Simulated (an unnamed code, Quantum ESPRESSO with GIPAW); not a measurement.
# From a model of Si₇P₆O₂₉ glass to its ¹⁷O spectrum

The model of phosphosilicate glass has 42 atoms (Si₇P₆O₂₉). It was melted and quenched by classical molecular dynamics and then relaxed with PBE. GIPAW shieldings (PBE, Quantum ESPRESSO) of its 29 O atoms became shifts by a line fitted to 7 measured values of crystals (zero: liquid water), with a scatter of 5.0 ppm, and field gradients by the unnamed code gave the quadrupolar shapes. The spectrum is drawn for fast spinning at 18.8 T, each atom's line broadened by 8 ppm. The legend counts the atoms of each kind.

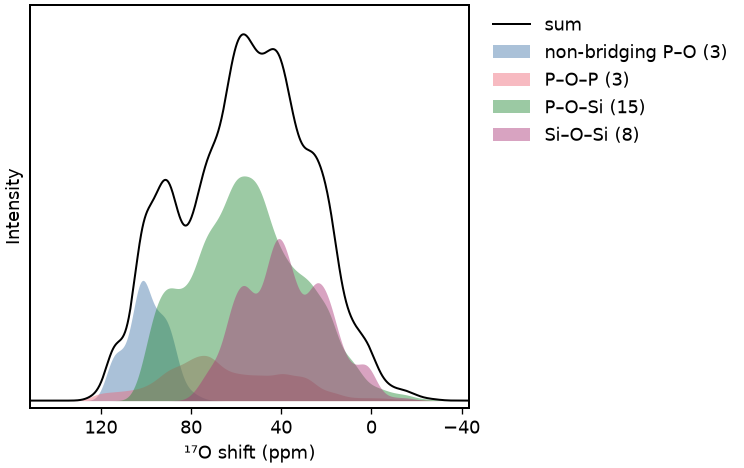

On average the isotropic shift is 112.1 ppm for non-bridging P–O, 111.3 ppm for P–O–P, 90.9 ppm for P–O–Si and 61.3 ppm for Si–O–Si. Each atom has its own shift. A real glass has so many that they merge into a smooth band; with 29 atoms single humps mean little. At 18.8 T the second-order quadrupolar effect moves the lines to the right of these isotropic shifts, by 31 ppm on average, and gives them a tail; both fall with the square of the field. Computed so, ¹⁷O couplings come out about 10 to 20 % above those measured in silica. The cell is small and was cooled many orders of magnitude faster than a real melt, so the shares of the kinds of atom aren't those of the real glass; how the kinds differ is what it shows.

Wall times in the study that this comes from, which may hold more runs than are used here (PBE, Si7P6O29, 42 atoms), on shared hosts:

| program | run | k-mesh | cutoff | hardware | wall time |
| --- | --- | --- | --- | --- | --- |
| unnamed code | cell relaxation | 2×2×2 | 420 eV | 4 threads of Arm Neoverse V1 | 8 min |
| unnamed code | SCF and fields at the nuclei | 2×2×2 | 420 eV | 4 threads of Arm Neoverse V1 | 25 s |

Each time is that of one step. Some steps read the files of earlier runs, which need not all be listed here.

[This study's Quantum ESPRESSO runs used a patched development version (8.0dev).]
